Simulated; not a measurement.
# λ, α²F and ρ(T) of YZnNi in the AlB2 type

The plan: relax YZnNi in the AlB2 type, check its phonons, and, if the lattice is stable, compute its Eliashberg function and ρ(T).

Program: an electronic-structure code. Level of theory: DFT PBEsol, scalar-relativistic, plane waves, PAW; PAW set soft_1. Results are calculated unless marked as measured.

The structure was built from a prototype and need not be the compound's stable phase.

## Step 1: Set-up

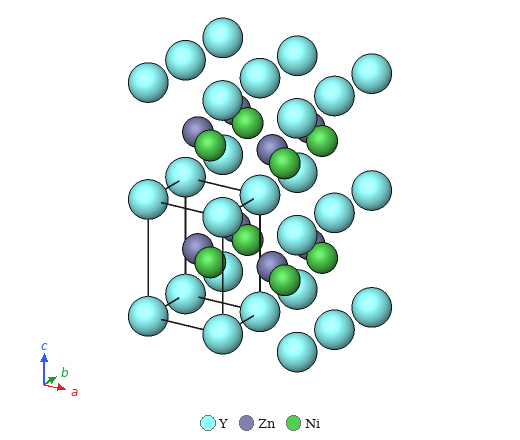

Start, viewed slightly off an axis; yttrium teal, zinc blue, nickel green. 2×2×2 cells are drawn. Some periodic images of atoms are drawn too.

## Step 2: Relaxing cell and atoms

Lattice constant and positions set the bands and the force constants, so the cell is relaxed first.

File input.yaml:

```yaml
crystal:
  lattice:
    - [4.02078, 0.0, 0.0]
    - [-2.01039, 3.4821, 0.0]
    - [0.0, 0.0, 4.22182]
  atoms:
    - { symbol: "Y", position: [0.0, 0.0, 0.0] }
    - { symbol: Zn, position: [0.33333333, 0.66666667, 0.5] }
    - { symbol: Ni, position: [0.66666667, 0.33333333, 0.5] }
kpoints:
  mp_grid: { grid: [9, 9, 8] }
hamiltonian:
  xc: pbesol
  pseudopotentials: { kind: paw, paw: { folder: soft_1 }, xc_functional: pbe }
scf:
  occupations: { method: gaussian, width: 0.1 }
output:
  forces: true
  stress: true
  eigenvalues: true
relax:
  adjacent_minimum: "off"
  f_tol: 0.005
  max_steps: 80
  cell: { stress_tol: 0.05 }
```

The run is started by

```bash
> dft run input.yaml --threads 4 --pin off --max-ram 12288MiB --backend cpu --events-out ev --progress --plain --runs-dir out
```

Numbers of over 12 decimals in the logs are rounded to 6 here.

What it wrote:

```text
Engine: dft, x86_64-unknown-linux-gnu
Pseudopotentials: kind: paw
Pseudopotential: Y, paw, valence charge 11, recommended cutoff 420 eV (normal), soft_1/Y.paw
Pseudopotential: Zn, paw, valence charge 12, recommended cutoff 420 eV (normal), soft_1/Zn.paw
Pseudopotential: Ni, paw, valence charge 18, recommended cutoff 420 eV (normal), soft_1/Ni.paw
Functional definition: PBEsol
  exchange = pbesol_x
  correlation = pbesol_c
Crystal: 3 atoms, lattice volume = 59.109 Å³
Basis set: ecut = 420 eV, 1167 PW (Γ), exchange–correlation on 54×54×60 points (8 copies of the dense FFT grid, shifted against one another)
Bands: 25, of which v1, the nominal top of the filled ones, is band 21 counted from 1 (20 counted from 0)
Symmetry: 12 space group operations
Space group: P-6m2 (ITA 187), of the structure as read, at distance tolerance 3.9e-5 Å
k-points: 60 of 648 (time reversal used)
Non-local potential: Y, projectors of the file, l = 0: 3, l = 1: 2, l = 2: 2, l = 3: 1
Non-local potential: Zn, projectors of the file, l = 0: 2, l = 1: 2, l = 2: 3, l = 3: 1
Non-local potential: Ni, projectors of the file, l = 0: 3, l = 1: 2, l = 2: 3, l = 3: 1
PAW form: soft (Blöchl's): semilocal exchange-correlation on the pseudo side does not see the compensation charge
PAW frozen core: Y, regenerated for the run's functional, and the local potential with it (the file was generated under x = pbe(κ = 0.804, μ = 0.219515), c = pbe(β = 0.066725))
PAW frozen core: Zn, regenerated for the run's functional, and the local potential with it (the file was generated under x = pbe(κ = 0.804, μ = 0.219515), c = pbe(β = 0.066725))
PAW frozen core: Ni, regenerated for the run's functional, and the local potential with it (the file was generated under x = pbe(κ = 0.804, μ = 0.219515), c = pbe(β = 0.066725))
PAW one-centre angular grid: Y, 590 points (default); XC on 64 Gauss nodes
PAW one-centre angular grid: Zn, 590 points (default); XC on 64 Gauss nodes
PAW one-centre angular grid: Ni, 590 points (default); XC on 64 Gauss nodes
Initial density: superposition of atomic densities (chi_scale 0.1, normalization cell, long waves kept (reshape's long-wave potential 0.00 eV rms))
Initial wavefunctions: pseudopotential atomic-orbital guess
Functional: x = pbesol(κ = 0.804, μ = 0.123457), c = pbesol(β = 0.046)
SCF iter   1: F=—  HF=-12882.338167 eV  |F-HF|=—  |Δ(HF+E_count)|=         —  Δρ=6.13e-2  dr2=1.92e0  ethr=3.10e-3  ⟨swp⟩=5.1  Hψ=6246  notcnv=0
preconditioner: auto → Kerker (q_TF=auto, 2.567 Å⁻¹)  [metal: Δε(μ)=0.019 eV  Ē_g=9.266 eV  σ=0.100 eV  W_gap=0.10  n_scr=20 (ndim 8)  ℏωp=26.9 eV  f_vac=0.000  D(μ)=2.85/eV (n_scr^D=20)]
SCF iter   2: F=—  HF=-12881.950203 eV  |F-HF|=—  |Δ(HF+E_count)|=   3.88e-1  Δρ=1.76e-2  dr2=3.19e-1  ethr=3.10e-3  ⟨swp⟩=2.0  Hψ=2970  notcnv=0  defer=22
SCF iter   3: F=—  HF=-12881.869237 eV  |F-HF|=—  |Δ(HF+E_count)|=   8.10e-2  Δρ=1.37e-2  dr2=1.86e-1  ethr=7.78e-4  ⟨swp⟩=2.0  Hψ=2933  notcnv=0  defer=22
SCF iter   4: F=—  HF=-12881.832715 eV  |F-HF|=—  |Δ(HF+E_count)|=   3.65e-2  Δρ=4.90e-3  dr2=8.91e-3  ethr=4.53e-4  ⟨swp⟩=2.0  Hψ=2466  notcnv=0  defer=22
SCF iter   5: F=—  HF=-12881.834237 eV  |F-HF|=—  |Δ(HF+E_count)|=   1.52e-3  Δρ=2.10e-3  dr2=1.64e-3  ethr=2.17e-5  ⟨swp⟩=2.6  Hψ=3099  notcnv=0  defer=22
SCF iter   6: F=—  HF=-12881.833912 eV  |F-HF|=—  |Δ(HF+E_count)|=   3.24e-4  Δρ=7.27e-4  dr2=2.29e-4  ethr=4.01e-6  ⟨swp⟩=2.1  Hψ=2177  notcnv=0  defer=22
SCF iter   7: F=—  HF=-12881.833902 eV  |F-HF|=—  |Δ(HF+E_count)|=   1.07e-5  Δρ=3.26e-4  dr2=5.96e-5  ethr=5.58e-7  ⟨swp⟩=2.0  Hψ=2064  notcnv=0  defer=22
SCF iter   8: F=—  HF=-12881.833887 eV  |F-HF|=—  |Δ(HF+E_count)|=   1.49e-5  Δρ=4.68e-5  dr2=1.75e-6  ethr=1.45e-7  ⟨swp⟩=1.1  Hψ=1495  notcnv=0  defer=22
SCF iter   9: F=—  HF=-12881.833886 eV  |F-HF|=—  |Δ(HF+E_count)|=   7.79e-7  Δρ=2.73e-5  dr2=4.95e-7  ethr=4.28e-9  ⟨swp⟩=2.2  Hψ=2103  notcnv=0  defer=22
SCF iter  10: F=-12881.833886 eV  HF=-12881.833886 eV  |F-HF|=1.42e-8  |Δ(HF+E_count)|=   1.54e-7  Δρ=6.10e-6  dr2=2.41e-8  ethr=2.44e-10  ⟨swp⟩=5.0  Hψ=6454  notcnv=0
SCF 1 converged in 10 iterations: F = -12881.833886 eV  dr2 = 2.41e-8
  greatest PAW one-centre occupation: 1.001 electrons in one spin orbital (limit 2), on the Ni atom at site 2 (counted from 0), in its partial waves of l = 1
relax step   1: F+E_penalty+E_count = -12881.83388570 eV  Δ(F+E_penalty+E_count) = +0.000e0 eV  max|allowed force component| = 9.637e-17 eV/Å  Δτ_max = 0.0000 Å  P = -4.409 GPa  Ω = 59.109 Å³  (10 SCF iters, dr2 threshold 1.00e-7 eV, accepted)
Crystal: 3 atoms, lattice volume = 56.135 Å³
Basis set: ecut = 420 eV, 1093 PW (Γ), exchange–correlation on 54×54×60 points (8 copies of the dense FFT grid, shifted against one another)
Initial density: handed on by an earlier stage of this run
Initial wavefunctions: those handed on with the density
iter 1 solved again at ethr=1.31e-4 eV; its pass at ethr=3.10e-3 eV (dr2=5.39e-2 eV) is discarded
SCF iter   1: F=—  HF=-12882.002603 eV  |F-HF|=—  |Δ(HF+E_count)|=         —  Δρ=1.07e-2  dr2=5.33e-2  ethr=1.31e-4  ⟨swp⟩=1.0  Hψ=9695  notcnv=0
preconditioner: auto → Kerker (q_TF=auto, 2.589 Å⁻¹)  [metal: Δε(μ)=0.045 eV  Ē_g=9.935 eV  σ=0.100 eV  W_gap=0.25  n_scr=20 (ndim 8)  ℏωp=27.6 eV  f_vac=0.000  D(μ)=2.26/eV (n_scr^D=20)]
SCF iter   2: F=—  HF=-12881.996669 eV  |F-HF|=—  |Δ(HF+E_count)|=   5.93e-3  Δρ=3.65e-3  dr2=9.19e-3  ethr=1.30e-4  ⟨swp⟩=1.9  Hψ=2335  notcnv=0
SCF iter   3: F=—  HF=-12881.995026 eV  |F-HF|=—  |Δ(HF+E_count)|=   1.64e-3  Δρ=1.43e-3  dr2=1.82e-3  ethr=2.24e-5  ⟨swp⟩=2.0  Hψ=1856  notcnv=0
SCF iter   4: F=—  HF=-12881.994556 eV  |F-HF|=—  |Δ(HF+E_count)|=   4.70e-4  Δρ=7.55e-4  dr2=3.61e-4  ethr=4.45e-6  ⟨swp⟩=2.0  Hψ=2198  notcnv=0
SCF iter   5: F=—  HF=-12881.994455 eV  |F-HF|=—  |Δ(HF+E_count)|=   1.02e-4  Δρ=2.49e-4  dr2=3.67e-5  ethr=8.80e-7  ⟨swp⟩=2.0  Hψ=2335  notcnv=0
SCF iter   6: F=—  HF=-12881.994442 eV  |F-HF|=—  |Δ(HF+E_count)|=   1.33e-5  Δρ=8.69e-5  dr2=3.15e-6  ethr=8.94e-8  ⟨swp⟩=2.7  Hψ=2442  notcnv=0
SCF iter   7: F=-12881.994442 eV  HF=-12881.994442 eV  |F-HF|=3.06e-8  |Δ(HF+E_count)|=   4.56e-7  Δρ=1.83e-5  dr2=1.48e-7  ethr=7.32e-10  ⟨swp⟩=5.2  Hψ=8278  notcnv=0
SCF 2 converged in 7 iterations: F = -12881.994442 eV  dr2 = 1.48e-7
relax step   2: F+E_penalty+E_count = -12881.99444195 eV  Δ(F+E_penalty+E_count) = -1.606e-1 eV  max|allowed force component| = 1.156e-16 eV/Å  Δτ_max = 0.0000 Å  P = -1.289 GPa  Ω = 56.135 Å³  energy of the carried Pulay correction = +6.756e-4 eV  (7 SCF iters, dr2 threshold 3.00e-7 eV, accepted)
Crystal: 3 atoms, lattice volume = 54.106 Å³
[...]
SCF iter   2: F=—  HF=-12882.097533 eV  |F-HF|=—  |Δ(HF+E_count)|=   4.10e-3  Δρ=3.70e-3  dr2=8.97e-3  ethr=9.29e-5  ⟨swp⟩=1.1  Hψ=1510  notcnv=0
SCF iter   3: F=—  HF=-12882.096201 eV  |F-HF|=—  |Δ(HF+E_count)|=   1.33e-3  Δρ=1.10e-3  dr2=7.91e-4  ethr=2.19e-5  ⟨swp⟩=2.2  Hψ=2035  notcnv=0
SCF iter   4: F=—  HF=-12882.096121 eV  |F-HF|=—  |Δ(HF+E_count)|=   7.97e-5  Δρ=8.41e-4  dr2=2.93e-4  ethr=1.93e-6  ⟨swp⟩=2.0  Hψ=2326  notcnv=0
SCF iter   5: F=—  HF=-12882.096023 eV  |F-HF|=—  |Δ(HF+E_count)|=   9.79e-5  Δρ=2.38e-4  dr2=2.32e-5  ethr=7.14e-7  ⟨swp⟩=2.2  Hψ=2291  notcnv=0
SCF iter   6: F=—  HF=-12882.096014 eV  |F-HF|=—  |Δ(HF+E_count)|=   9.00e-6  Δρ=7.99e-5  dr2=3.02e-6  ethr=5.67e-8  ⟨swp⟩=2.1  Hψ=2512  notcnv=0
SCF iter   7: F=—  HF=-12882.096015 eV  |F-HF|=—  |Δ(HF+E_count)|=   7.03e-7  Δρ=1.26e-4  dr2=5.07e-6  ethr=7.37e-9  ⟨swp⟩=2.7  Hψ=3254  notcnv=0
SCF iter   8: F=—  HF=-12882.096015 eV  |F-HF|=—  |Δ(HF+E_count)|=   3.54e-7  Δρ=7.33e-5  dr2=1.64e-6  ethr=7.37e-9  ⟨swp⟩=1.0  Hψ=1500  notcnv=0
SCF iter   9: F=-12882.096014 eV  HF=-12882.096015 eV  |F-HF|=9.73e-8  |Δ(HF+E_count)|=   2.22e-7  Δρ=1.76e-5  dr2=9.43e-8  ethr=7.32e-10  ⟨swp⟩=4.4  Hψ=7544  notcnv=0
SCF 3 converged in 9 iterations: F = -12882.096014 eV  dr2 = 9.43e-8
relax step   3: F+E_penalty+E_count = -12882.09601449 eV  Δ(F+E_penalty+E_count) = -1.016e-1 eV  max|allowed force component| = 4.318e-17 eV/Å  Δτ_max = 0.0000 Å  P = +0.854 GPa  Ω = 54.106 Å³  energy of the carried Pulay correction = +1.149e-3 eV  (9 SCF iters, dr2 threshold 3.00e-7 eV, accepted)
[...]
relax step   4: F+E_penalty+E_count = -12882.14556703 eV  Δ(F+E_penalty+E_count) = -4.955e-2 eV  max|allowed force component| = 1.912e-16 eV/Å  Δτ_max = 0.0000 Å  P = +0.430 GPa  Ω = 53.455 Å³  energy of the carried Pulay correction = +1.284e-3 eV  (7 SCF iters, dr2 threshold 3.00e-7 eV, accepted)
[...]
relax step   5: F+E_penalty+E_count = -12882.14634193 eV  Δ(F+E_penalty+E_count) = -7.749e-4 eV  max|allowed force component| = 3.392e-17 eV/Å  Δτ_max = 0.0000 Å  P = -0.070 GPa  Ω = 53.630 Å³  energy of the carried Pulay correction = +1.237e-3 eV  (6 SCF iters, dr2 threshold 3.00e-7 eV, accepted)
[...]
relax step   6: F+E_penalty+E_count = -12882.14637571 eV  Δ(F+E_penalty+E_count) = -3.378e-5 eV  max|allowed force component| = 5.551e-17 eV/Å  Δτ_max = 0.0000 Å  P = +0.019 GPa  Ω = 53.561 Å³  energy of the carried Pulay correction = +1.254e-3 eV  (6 SCF iters, dr2 threshold 2.25e-8 eV, accepted)
Basis set: ecut = 420 eV, 1025 PW (Γ), exchange–correlation on 60×60×48 points (8 copies of the dense FFT grid, shifted against one another)
Initial wavefunctions: pseudopotential atomic-orbital guess (no wavefunctions were taken with the density)
iter 1 solved again at ethr=2.15e-6 eV; its pass at ethr=3.10e-3 eV (dr2=8.83e-4 eV) is discarded
SCF iter   1: F=—  HF=-12882.145372 eV  |F-HF|=—  |Δ(HF+E_count)|=         —  Δρ=4.81e-4  dr2=1.22e-5  ethr=2.15e-6  ⟨swp⟩=2.7  Hψ=9604  notcnv=0
preconditioner: auto → Kerker (q_TF=auto, 2.609 Å⁻¹)  [metal: Δε(μ)=0.019 eV  Ē_g=10.111 eV  σ=0.100 eV  W_gap=0.11  n_scr=20 (ndim 8)  ℏωp=28.2 eV  f_vac=0.000  D(μ)=1.76/eV (n_scr^D=8)]
SCF iter   2: F=—  HF=-12882.145385 eV  |F-HF|=—  |Δ(HF+E_count)|=   1.26e-5  Δρ=3.18e-4  dr2=1.41e-5  ethr=2.97e-8  ⟨swp⟩=2.0  Hψ=2559  notcnv=0
SCF iter   3: F=—  HF=-12882.145384 eV  |F-HF|=—  |Δ(HF+E_count)|=   6.67e-7  Δρ=1.14e-4  dr2=2.68e-6  ethr=2.97e-8  ⟨swp⟩=2.0  Hψ=1885  notcnv=0
SCF iter   4: F=—  HF=-12882.145375 eV  |F-HF|=—  |Δ(HF+E_count)|=   8.96e-6  Δρ=2.20e-5  dr2=1.86e-7  ethr=6.54e-9  ⟨swp⟩=2.0  Hψ=2120  notcnv=0
SCF iter   5: F=—  HF=-12882.145375 eV  |F-HF|=—  |Δ(HF+E_count)|=   1.18e-7  Δρ=7.72e-6  dr2=2.29e-8  ethr=4.52e-10  ⟨swp⟩=2.0  Hψ=2226  notcnv=0
SCF iter   6: F=—  HF=-12882.145375 eV  |F-HF|=—  |Δ(HF+E_count)|=   1.81e-8  Δρ=3.37e-6  dr2=4.88e-9  ethr=5.60e-11  ⟨swp⟩=2.0  Hψ=2278  notcnv=0
SCF iter   7: F=—  HF=-12882.145375 eV  |F-HF|=—  |Δ(HF+E_count)|=  6.37e-11  Δρ=9.77e-7  dr2=3.13e-10  ethr=1.19e-11  ⟨swp⟩=2.0  Hψ=1733  notcnv=0
SCF iter   8: F=—  HF=-12882.145375 eV  |F-HF|=—  |Δ(HF+E_count)|=  3.46e-11  Δρ=3.41e-7  dr2=6.10e-11  ethr=1.00e-12  ⟨swp⟩=2.0  Hψ=1994  notcnv=0
SCF iter   9: F=-12882.145375 eV  HF=-12882.145375 eV  |F-HF|=7.28e-12  |Δ(HF+E_count)|=  1.82e-12  Δρ=1.18e-7  dr2=6.21e-12  ethr=1.00e-12  ⟨swp⟩=5.0  Hψ=6684  notcnv=0
SCF 7 converged in 9 iterations: F = -12882.145375 eV  dr2 = 6.21e-12
relax step   7: F+E_penalty+E_count = -12882.14537546 eV  Δ(F+E_penalty+E_count) = +1.000e-3 eV  max|allowed force component| = 5.782e-17 eV/Å  Δτ_max = 0.0000 Å  P = +0.016 GPa  Ω = 53.561 Å³  stress off target by 2.04e-2 GPa  SCF on the basis re-selected at this cell (its energy is not comparable with the rows above)  (9 SCF iters)
basis re-selected at this cell: Δ(F+E_penalty+E_count) = +1.000e-3 eV, ΔP = -0.003 GPa vs the last step (what re-selecting the basis moved, of the pressure what is left beyond the Pulay correction that the steps carried, after the strain that the cell walked since its last selection, with what the two solves' SCF thresholds leave and, on support functions, any second-order correction that the steps lacked; it is no measure of the basis error at this ecutwfc). The dense FFT grid was sized anew with the basis: this SCF ran on 30×30×24 points, the steps before it on 27×27×30, so part of this shift can come from that change (see relax.cell in the input reference). [rest of the remark cut]
SCF converged after 9 iterations
Free energy (F): -12882.145375 eV
Harris-Foulkes:  -12882.145375 eV  (|F-HF|=7.28e-12)
Internal energy: -12882.136554 eV  (E = F + TS)
E sigma→0 (E₀):  -12882.140965 eV
Entropy (-TS):   -0.008822 eV (-2.941 meV/atom)
Fermi energy:    12.385210 eV
--- Per-component energies (eV) ---
  E_band       = -400.279112
  E_kinetic    = 808.550385
  E_local      = -6206.114155  (includes V_loc(G=0)·N_el)
  E_nonlocal   = 729.497374
  E_hartree    = 2863.915053
  E_xc         = -368.757465
  E_vxc        = -403.687049  (∫ρ·V_xc dr)
  E_paw        = -6245.287024  (= ΣΔE_a)
  E_vpaw       = -1056.356253  (= ΣTr[D̂ρ^β])
  E_aug_tail   = 0.000655  (compensation charges beyond the density's cutoff)
  E_ewald      = -4465.084796
  E_core_change = 1.143418  (= ΣΔE_core)
  E_smearing   = -0.008822  (= −TS)
  E_closure    = 0.000000  (closes the sum)
  Σ components = -12882.145375   (vs F -12882.145375, Δ=0.00e0)
--- Forces (eV/Å), atoms counted from 1 ---
  atom   1  Y      0.00000000     0.00000000     0.00000000
  atom   2  Zn    -0.00000000    -0.00000000    -0.00000000
  atom   3  Ni    -0.00000000    -0.00000000    -0.00000000
  max |Σ_I F_I| component: 1.63e-16 eV/Å
--- Stress (GPa, compression-positive) ---
        0.020412       0.000000       0.000000
        0.000000       0.020412       0.000000
        0.000000       0.000000       0.007967
  P = ⅓ Tr σ = 0.0163 GPa (0.163 kbar)
--- Band table (eV; the first three rows and the last of 60) ---
  k-point 0: bands = [... 17 lower, 10.9022, 10.9022, 12.7538, 12.7538, 13.2718, 16.2910, 16.4644, 16.4644]
  k-point 1: bands = [... 17 lower, 10.8694, 10.8694, 12.9740, 12.9740, 13.1853, 15.7517, 15.9845, 15.9845]
  k-point 2: bands = [... 17 lower, 10.7586, 10.7586, 12.3971, 13.5839, 13.5839, 15.2988, 15.2988, 15.8754]
  k-point 59: bands = [... 17 lower, 10.9452, 10.9536, 11.4091, 12.2431, 12.4547, 12.5628, 16.5564, 18.0888]
--- Relaxed structure (6 steps of the walk, 6 accepted, 1 SCFs on fresh bases) ---
  F+E_penalty+E_count = -12882.14537546 eV   max|allowed force component| = 5.782e-17 eV/Å   (the final SCF, on the basis selected at the relaxed cell)
  cell:  # Å, volume = 53.5606 Å³
    - [4.155619, 0, 0]
    - [-2.077810, 3.598872, -7.61428944037271e-18]
    - [0, -9.2318343577314e-18, 3.581322]
  atoms:
    - { symbol: Y, position: [0, 0, 0] }
    - { symbol: Zn, position: [0.333333, 0.666667, 0.5] }
    - { symbol: Ni, position: [0.666667, 0.333333, 0.5] }
```

Run time: 29 s. Hardware: 4 threads of Intel Xeon Platinum 8375C at 2.90GHz (Ice Lake), shared host; peak memory 0.68 GiB.

This run has no spin polarisation, although Ni can carry a moment.

Relaxation path:

```
step  energy less that of the first step (eV)  largest force component (eV/Å)  pressure (GPa)  volume (Å³)
   1                                   0.0000                          0.0000           -4.41        59.11
   2                                  -0.1606                          0.0000           -1.29        56.14
   3                                  -0.2621                          0.0000            0.85        54.11
   4                                  -0.3117                          0.0000            0.43        53.45
   5                                  -0.3125                          0.0000           -0.07        53.63
   6                                  -0.3125                          0.0000            0.02        53.56
  7*                                  -0.3115                          0.0000            0.02        53.56
```

Relaxation steps marked * repeat the geometry before them on a plane-wave basis chosen anew for their cell, so energy and pressure can jump there.

The run keeps the 12 symmetry operations that it works with, so distortions that break them were not tested.

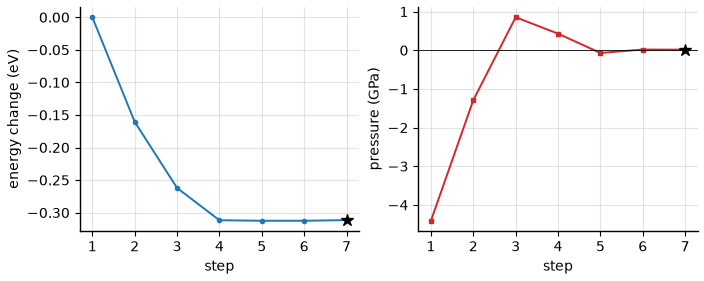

Energy and pressure along the relaxation. Stars mark steps on a basis chosen anew.

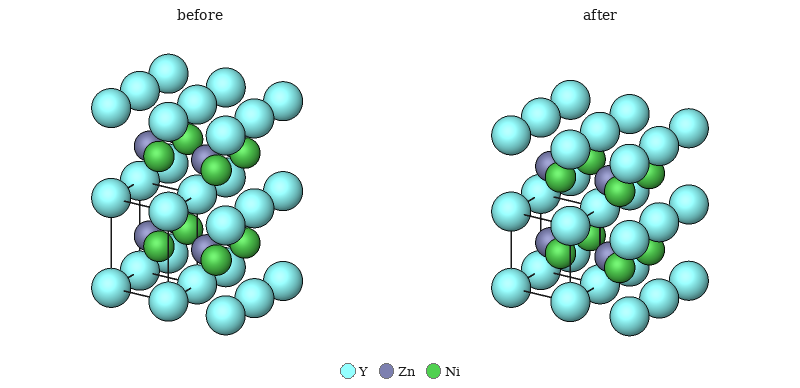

The structure before and after the relaxation, drawn at the same scale.

```
     cell as run  before  after   change
           a (Å)   4.021  4.156   +3.4 %
           b (Å)   4.021  4.156   +3.4 %
           c (Å)   4.222  3.581  -15.2 %
volume (Å³/atom)   19.70  17.85   -9.4 %
```

Final coordinates:

```
Y Zn Ni
1.0
     4.15562    0.00000    0.00000
    -2.07781    3.59887    0.00000
     0.00000    0.00000    3.58132
Y Zn Ni
1 1 1
Direct
  0.00000 0.00000 0.00000
  0.33333 0.66667 0.50000
  0.66667 0.33333 0.50000
```

This step gave:

```
pressure          : 0.01626 GPa
volume per atom   : 17.85 Å³/atom
metallic on mesh  : yes
gap on the k-mesh : 0 eV
```

The largest force is now zero by symmetry and the largest stress component 0.020 GPa.

## Step 3: Relaxing cell and atoms

The cell moved far, so the relaxation is started again from the new cell to confirm it.

input.yaml, the sections that differ from step 2:

```yaml
crystal:
  lattice:
    - [4.1556191792, 0.0, 0.0]
    - [-2.0778095896, 3.5988717776, 0.0]
    - [0.0, 0.0, 3.5813224883]
  atoms:
    - { symbol: "Y", position: [0.0, 0.0, 0.0] }
    - { symbol: Zn, position: [0.3333333333, 0.6666666667, 0.5] }
    - { symbol: Ni, position: [0.6666666667, 0.3333333333, 0.5] }
# kpoints, hamiltonian, scf, output, relax: as in step 2
```

What it wrote:

```text
[the first part of the log is left out]
  E_paw        = -6245.286961  (= ΣΔE_a)
  E_vpaw       = -1056.356181  (= ΣTr[D̂ρ^β])
  E_aug_tail   = 0.000655  (compensation charges beyond the density's cutoff)
  E_ewald      = -4465.084796
  E_core_change = 1.143418  (= ΣΔE_core)
  E_smearing   = -0.008822  (= −TS)
  E_closure    = -0.000000  (closes the sum)
  Σ components = -12882.145375   (vs F -12882.145375, Δ=0.00e0)
[...]
--- Stress (GPa, compression-positive) ---
        0.020405       0.000000       0.000000
        0.000000       0.020405       0.000000
        0.000000       0.000000       0.007954
  P = ⅓ Tr σ = 0.0163 GPa (0.163 kbar)
--- Band table (eV; the first three rows and the last of 60) ---
[...]
--- Relaxed structure (1 steps of the walk, 1 accepted, 1 SCFs on fresh bases) ---
[...]
cell:  # Å, volume = 53.5606 Å³
    - [4.155619, 0.0, 0.0]
    - [-2.077810, 3.598872, 0.0]
    - [0.0, 0.0, 3.5813224883]
  atoms:
    - { symbol: Y, position: [0.0, 0.0, 0.0] }
    - { symbol: Zn, position: [0.333333, 0.666667, 0.500000] }
    - { symbol: Ni, position: [0.666667, 0.333333, 0.500000] }
```

The job ended after 4.4 s (4 threads; peak memory 0.67 GiB; 16 s of CPU time).

Little changed from the start: no atom moved by 0.005 Å and no cell edge by 0.1 %.

This step gave:

```yaml
pressure: 0.01625 GPa
```

The largest force is now zero by symmetry and the largest stress component 0.020 GPa.

(Continued in part 2 of 3.)

[Logs are printed without paths, hosts, clocks, repeated set-up lines and the standing remarks that a program may print on its own settings, such as how far it seeks lower states.]

[Hosts, paths, dates, database ids (printed as entryN), source tags and the programs' standing remarks are cut or masked in the printed files.]
